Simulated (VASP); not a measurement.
# NaCl in VASP: how settings move the r2SCAN single point

Aim: see what changed inputs do to the r2SCAN single point of NaCl (rocksalt), under -4.0 % equal strain in all directions.

The runs shown are made with VASP 6.6.1. PAW datasets, plane waves. Spin-unpolarised throughout; all numbers are computed.

## 1. The system as given

The cell comes from an earlier relaxation with r2SCAN in another program.

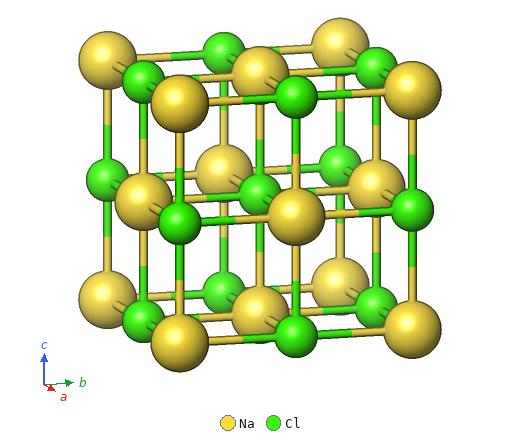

View slightly off an axis; sodium yellow, chlorine green. The conventional cell is drawn.

Coordinates:

```cif
data_structure
_symmetry_space_group_name_H-M 'P 1'
_symmetry_Int_Tables_number 1
_cell_length_a 3.8051
_cell_length_b 3.8051
_cell_length_c 3.8051
_cell_angle_alpha 60.000
_cell_angle_beta 60.000
_cell_angle_gamma 60.000
_cell_volume 38.96
loop_
_atom_site_label
_atom_site_type_symbol
_atom_site_fract_x
_atom_site_fract_y
_atom_site_fract_z
_atom_site_occupancy
Na1 Na 0.00000 0.00000 0.00000 1
Cl1 Cl 0.50000 0.50000 0.50000 1
```

## 2. The reference run

The input, INCAR:

```
ENCUT = 520.000000
SIGMA = 0.010000
EDIFF = 1.00e-07
ALGO = Normal
METAGGA = R2SCAN
PREC = Accurate
IBRION = -1
ISIF = 2
ISMEAR = 0
NBANDS = 14
NELM = 120
NSW = 0
LASPH = .TRUE.
LCHARG = .FALSE.
LWAVE = .FALSE.
LREAL = .FALSE.
```

The input, KPOINTS:

```
KPOINTS created by Atomic Simulation Environment
0
Gamma
8 8 8
0 0 0
```

The input, POSCAR:

```
Na Cl
 1.0000000000000000
     0.0000000000000000    2.6905908724000001    2.6905908724000001
     2.6905908724000001    0.0000000000000000    2.6905908724000001
     2.6905908724000001    2.6905908724000001    0.0000000000000000
 Na  Cl
   1   1
Cartesian
  0.0000000000000000  0.0000000000000000  0.0000000000000000
  2.6905908723999996  2.6905908723999996  2.6905908723999996
```

A file KPOINTS_OPT adds named points for the levels; it doesn't enter the self-consistent loop.

Potentials: the recommended PBE PAW datasets, 14 valence electrons.

Command:

```bash
$ mpirun -np 1 vasp_std
```

The closing lines of the self-consistent loop in OSZICAR:

```text
DAV:  13    -0.137330979474E+02   -0.33057E-05   -0.45349E-07   974   0.646E-03    0.167E-02
DAV:  14    -0.137331045953E+02   -0.66479E-05   -0.84812E-07  1028   0.872E-03    0.220E-03
DAV:  15    -0.137331045219E+02    0.73471E-07   -0.21751E-08   552   0.125E-03
   1 F= -.13733105E+02 E0= -.13733105E+02  d E =-.684802E-94
```

It took 42 s on 1 MPI rank of Intel Xeon Platinum 8488C, shared host; peak memory 0.17 GiB.

Values of the reference: energy (σ→0) -13.7331 eV, pressure 4.09 GPa, gap on the mesh 6.57 eV.

## 3. Try 1

Changes to INCAR since step 2:

```diff
@@ -2,3 +2,2 @@
 SIGMA = 0.010000
-EDIFF = 1.00e-07
 ALGO = Normal
@@ -16 +15,2 @@
 LREAL = .FALSE.
+EDIFF = 1e-06
```

KPOINTS is that of step 2.

POSCAR is that of step 2.

Command:

```bash
$ mpirun -np 1 vasp_std
```

Standard output, without the iteration lines:

```text
POSCAR found type information on POSCAR NaCl
 POSCAR found :  2 types and       2 ions
 -----------------------------------------------------------------------------
|                                                                             |
|                                                                             |
|     You enforced a specific xc type in the INCAR file but a different       |
|     I HOPE YOU KNOW WHAT YOU ARE DOING!                                     |
|                                                                             |
 -----------------------------------------------------------------------------

 LDA part: xc-table for (None), standard interpolation
 POSCAR, INCAR and KPOINTS ok, starting setup
 FFT: planning ... GRIDC
 FFT: planning ... GRID_SOFT
 FFT: planning ... GRID
 WAVECAR not read
 entering main loop
```

OSZICAR:

```text
N       E                     dE             d eps       ncg     rms          rms(c)
DAV:   1     0.100308704466E+03    0.10031E+03   -0.72251E+03   812   0.106E+03
DAV:   2    -0.746936197510E+01   -0.10778E+03   -0.99247E+02   860   0.299E+02
DAV:   3    -0.157139036787E+02   -0.82445E+01   -0.81817E+01  1088   0.757E+01
DAV:   4    -0.158491770363E+02   -0.13527E+00   -0.13521E+00   950   0.102E+01
DAV:   5    -0.158517914548E+02   -0.26144E-02   -0.26141E-02  1084   0.142E+00    0.238E+00
DAV:   6    -0.137454257883E+02    0.21064E+01   -0.54735E-01   848   0.765E+00    0.244E+00
DAV:   7    -0.137276528321E+02    0.17773E-01   -0.14277E-01  1004   0.289E+00    0.129E+00
DAV:   8    -0.137316866716E+02   -0.40338E-02   -0.55086E-03   932   0.569E-01    0.515E-01
DAV:   9    -0.137330665177E+02   -0.13798E-02   -0.30436E-03   890   0.551E-01    0.119E-01
DAV:  10    -0.137330702477E+02   -0.37300E-05   -0.57749E-05  1076   0.673E-02    0.774E-02
DAV:  11    -0.137330999711E+02   -0.29723E-04   -0.40972E-05   896   0.588E-02    0.115E-01
DAV:  12    -0.137330946417E+02    0.53294E-05   -0.83349E-06   992   0.217E-02    0.203E-02
DAV:  13    -0.137330979444E+02   -0.33027E-05   -0.42350E-07   680   0.646E-03    0.169E-02
DAV:  14    -0.137331045146E+02   -0.65702E-05   -0.86830E-07   580   0.882E-03    0.170E-03
DAV:  15    -0.137331044704E+02    0.44284E-07   -0.69717E-08   514   0.227E-03
   1 F= -.13733104E+02 E0= -.13733104E+02  d E =-.684492E-94
```

From OUTCAR:

```text
k-points           NKPTS =     29   k-points in BZ     NKDIM =     29   number of bands    NBANDS=     14

   NELECT =      14.0000    total number of electrons

   dimension x,y,z NGX =    28 NGY =   28 NGZ =   28
   dimension x,y,z NGXF=    56 NGYF=   56 NGZF=   56

  energy-cutoff  :      520.00
  volume of cell :       38.96
      direct lattice vectors                 reciprocal lattice vectors
     0.000000000  2.690590872  2.690590872    -0.185832787  0.185832787  0.185832787
     2.690590872  0.000000000  2.690590872     0.185832787 -0.185832787  0.185832787
     2.690590872  2.690590872  0.000000000     0.185832787  0.185832787 -0.185832787

 k-points in reciprocal lattice and weights: KPOINTS created by Atomic Simulation Env
   0.00000000  0.00000000  0.00000000       0.002
   0.12500000  0.00000000  0.00000000       0.016
   0.25000000  0.00000000  0.00000000       0.016
   0.37500000  0.00000000  0.00000000       0.016
   0.50000000  0.00000000  0.00000000       0.008
   0.12500000  0.12500000  0.00000000       0.012
   0.25000000  0.12500000  0.00000000       0.047
   0.37500000  0.12500000  0.00000000       0.047
[... 21 more k-points ...]

 E-fermi :  -0.1214

 k-point     1 :       0.0000    0.0000    0.0000
  band No.  band energies     occupation
      1     -21.5676      2.00000
      2     -21.5671      2.00000
      3     -21.5671      2.00000
      4     -13.8574      2.00000
      5      -0.2651      2.00000
      6      -0.2651      2.00000
      7      -0.2651      2.00000
      8       6.3073      0.00000
      9      11.5973      0.00000
     10      11.5973      0.00000
     11      11.5973      0.00000
     12      14.0403      0.00000
     13      14.0403      0.00000
     14      15.9493      0.00000

 k-point     2 :       0.1250    0.0000    0.0000
  band No.  band energies     occupation
      1     -21.5755      2.00000
      2     -21.5680      2.00000
      3     -21.5675      2.00000
      4     -13.7866      2.00000
      5      -0.7096      2.00000
      6      -0.3232      2.00000
      7      -0.3232      2.00000
      8       6.8513      0.00000
      9      11.0865      0.00000
     10      11.8450      0.00000
     11      11.8451      0.00000
     12      13.8728      0.00000
     13      13.8728      0.00000
     14      17.0886      0.00000

 k-point     3 :       0.2500    0.0000    0.0000
  band No.  band energies     occupation
      1     -21.5953      2.00000
      2     -21.5691      2.00000
      3     -21.5686      2.00000
      4     -13.6094      2.00000
      5      -1.6087      2.00000
      6      -0.4585      2.00000
      7      -0.4584      2.00000
      8       7.7590      0.00000
      9      10.8265      0.00000
     10      12.1117      0.00000
     11      12.1121      0.00000
     12      14.1686      0.00000
     13      14.1687      0.00000
     14      17.6252      0.00000

[... the tables of k-points 4 to 29 left out ...]

  Total        0.9936845      0.9936845      0.9936845      0.0000000     -0.0000000      0.0000000
  in kB       40.8682551     40.8682551     40.8682551      0.0000000     -0.0000000      0.0000000
  external PRESSURE =      40.8682551 kB  Pullay stress =       0.0000000 kB

 POSITION                                       TOTAL-FORCE (eV/Angst)
 -----------------------------------------------------------------------------------
      0.00000      0.00000      0.00000         0.000000      0.000000     -0.000000
      2.69059      2.69059      2.69059        -0.000000      0.000000      0.000000
 -----------------------------------------------------------------------------------
    total drift:                                0.000000      0.000000      0.000000

  FREE ENERGIE OF THE ION-ELECTRON SYSTEM (eV)
  ---------------------------------------------------
  free  energy   TOTEN  =       -13.7331044704 eV

  energy  without entropy=      -13.7331044704  energy(sigma->0) =      -13.73310447
```

Run time: 38 s. Hardware: 1 MPI rank of Intel Xeon Platinum 8488C, shared host; peak memory 0.16 GiB.

Changed: EDIFF = 1e-06. The run ends normally. Against the reference the energy moves by less than 0.1 meV/atom.

## 4. Try 2

Changes to INCAR since step 2:

```diff
@@ -9,4 +9,2 @@
 ISMEAR = 0
-NBANDS = 14
-NELM = 120
 NSW = 0
@@ -16 +14,3 @@
 LREAL = .FALSE.
+NBANDS = 47
+NELM = 58
```

KPOINTS is that of step 2.

POSCAR is that of step 2.

Command:

```bash
$ mpirun -np 1 vasp_std
```

Standard output, without the iteration lines:

```text
POSCAR found type information on POSCAR NaCl
 POSCAR found :  2 types and       2 ions
 -----------------------------------------------------------------------------
|                                                                             |
|                                                                             |
|     You enforced a specific xc type in the INCAR file but a different       |
|     I HOPE YOU KNOW WHAT YOU ARE DOING!                                     |
|                                                                             |
 -----------------------------------------------------------------------------

 LDA part: xc-table for (None), standard interpolation
 POSCAR, INCAR and KPOINTS ok, starting setup
 FFT: planning ... GRIDC
 FFT: planning ... GRID_SOFT
 FFT: planning ... GRID
 WAVECAR not read
 entering main loop
```

OSZICAR:

```text
N       E                     dE             d eps       ncg     rms          rms(c)
DAV:   1     0.123764953437E+03    0.12376E+03   -0.45307E+03  2876   0.324E+02
DAV:   2    -0.563406199323E+01   -0.12940E+03   -0.11526E+03  2934   0.136E+02
DAV:   3    -0.157456929063E+02   -0.10112E+02   -0.99329E+01  3252   0.320E+01
DAV:   4    -0.158515579725E+02   -0.10587E+00   -0.10581E+00  3213   0.307E+00
DAV:   5    -0.158518759935E+02   -0.31802E-03   -0.31801E-03  3168   0.181E-01    0.238E+00
DAV:   6    -0.137455712145E+02    0.21063E+01   -0.24222E-01  2946   0.228E+00    0.236E+00
DAV:   7    -0.137281579360E+02    0.17413E-01   -0.49277E-02  3310   0.873E-01    0.127E+00
DAV:   8    -0.137318186994E+02   -0.36608E-02   -0.30936E-03  3074   0.175E-01    0.567E-01
DAV:   9    -0.137330820374E+02   -0.12633E-02   -0.19314E-03  3008   0.180E-01    0.143E-01
DAV:  10    -0.137330864473E+02   -0.44100E-05   -0.46506E-05  3237   0.208E-02    0.165E-01
DAV:  11    -0.137331041378E+02   -0.17690E-04   -0.68569E-06  3102   0.159E-02    0.210E-02
DAV:  12    -0.137331065708E+02   -0.24329E-05   -0.85111E-07  3137   0.356E-03    0.136E-02
DAV:  13    -0.137331051463E+02    0.14244E-05   -0.46450E-07  3042   0.327E-03    0.868E-03
DAV:  14    -0.137331040290E+02    0.11173E-05   -0.15177E-07  3110   0.160E-03    0.247E-03
DAV:  15    -0.137331035963E+02    0.43271E-06   -0.11187E-08  2134   0.355E-04    0.810E-05
DAV:  16    -0.137331035929E+02    0.33890E-08   -0.70233E-10  1748   0.956E-05
   1 F= -.13733104E+02 E0= -.13733104E+02  d E =0.000000E+00
```

OUTCAR, selected sections:

```text
k-points           NKPTS =     29   k-points in BZ     NKDIM =     29   number of bands    NBANDS=     47

   NELECT =      14.0000    total number of electrons

   dimension x,y,z NGX =    28 NGY =   28 NGZ =   28
   dimension x,y,z NGXF=    56 NGYF=   56 NGZF=   56

  energy-cutoff  :      520.00
  volume of cell :       38.96
      direct lattice vectors                 reciprocal lattice vectors
     0.000000000  2.690590872  2.690590872    -0.185832787  0.185832787  0.185832787
     2.690590872  0.000000000  2.690590872     0.185832787 -0.185832787  0.185832787
     2.690590872  2.690590872  0.000000000     0.185832787  0.185832787 -0.185832787

 k-points in reciprocal lattice and weights: KPOINTS created by Atomic Simulation Env
   0.00000000  0.00000000  0.00000000       0.002
   0.12500000  0.00000000  0.00000000       0.016
   0.25000000  0.00000000  0.00000000       0.016
   0.37500000  0.00000000  0.00000000       0.016
   0.50000000  0.00000000  0.00000000       0.008
   0.12500000  0.12500000  0.00000000       0.012
   0.25000000  0.12500000  0.00000000       0.047
   0.37500000  0.12500000  0.00000000       0.047
[... 21 more k-points ...]

 E-fermi :  -0.0525

 k-point     1 :       0.0000    0.0000    0.0000
  band No.  band energies     occupation
      1     -21.5676      2.00000
      2     -21.5672      2.00000
      3     -21.5672      2.00000
      4     -13.8575      2.00000
      5      -0.2652      2.00000
      6      -0.2652      2.00000
      7      -0.2652      2.00000
      8       6.3073      0.00000
      9      11.5973      0.00000
     10      11.5973      0.00000
     11      11.5973      0.00000
     12      14.0403      0.00000
     13      14.0403      0.00000
     14      15.9493      0.00000
     15      19.5675      0.00000
     16      19.5675      0.00000
     17      19.5690      0.00000
     18      27.4758      0.00000
     19      29.2476      0.00000
     20      29.2476      0.00000
     21      29.2479      0.00000
     22      31.3038      0.00000
     23      31.3042      0.00000
     24      31.3042      0.00000
     25      34.2051      0.00000
     26      34.2051      0.00000
     27      37.3220      0.00000
     28      37.9085      0.00000
     29      37.9091      0.00000
     30      37.9091      0.00000
     31      40.6185      0.00000
     32      40.6185      0.00000
     33      42.8352      0.00000
     34      45.2989      0.00000
     35      45.2989      0.00000
     36      45.2996      0.00000
     37      50.6984      0.00000
     38      50.6984      0.00000
     39      50.6989      0.00000
     40      52.6994      0.00000
     41      52.6994      0.00000
     42      52.6997      0.00000
     43      53.2144      0.00000
     44      53.2168      0.00000
     45      53.2168      0.00000
     46      53.2280      0.00000
     47      55.4324      0.00000

[... the tables of k-points 2 to 29 left out ...]

  Total        0.9950739      0.9950739      0.9950739      0.0000000     -0.0000000     -0.0000000
  in kB       40.9254003     40.9254003     40.9254003      0.0000000     -0.0000000     -0.0000000
  external PRESSURE =      40.9254003 kB  Pullay stress =       0.0000000 kB

 POSITION                                       TOTAL-FORCE (eV/Angst)
 -----------------------------------------------------------------------------------
      0.00000      0.00000      0.00000         0.000000      0.000000     -0.000000
      2.69059      2.69059      2.69059        -0.000000     -0.000000      0.000000
 -----------------------------------------------------------------------------------
    total drift:                                0.000000      0.000000      0.000000

  FREE ENERGIE OF THE ION-ELECTRON SYSTEM (eV)
  ---------------------------------------------------
  free  energy   TOTEN  =       -13.7331035929 eV

  energy  without entropy=      -13.7331035929  energy(sigma->0) =      -13.73310359
```

It took 2.1 min on 1 MPI rank of Intel Xeon Platinum 8488C, shared host; peak memory 0.18 GiB.

Changed: NBANDS = 47, NELM = 58. VASP runs to the end. Against the reference the energy moves by less than 0.1 meV/atom.

## 5. Comparison

| run | changed | ending | energy change (meV/atom) | pressure (GPa) | gap on the mesh (eV; negative: overlap) | electronic steps | time | usable |
| --- | --- | --- | --- | --- | --- | --- | --- | --- |
| ref. | – | converged | 0 | 4.1 | 6.57 | 15 | 42 s | yes |
| 1 | EDIFF = 1e-06 | converged | 0.0 | 4.1 | 6.57 | 15 | 38 s | yes |
| 2 | NBANDS = 47, NELM = 58 | converged | 0.0 | 4.1 | 6.57 | 16 | 2.1 min | yes |

**Reading.** Of 2 altered inputs, 2 gave usable results.
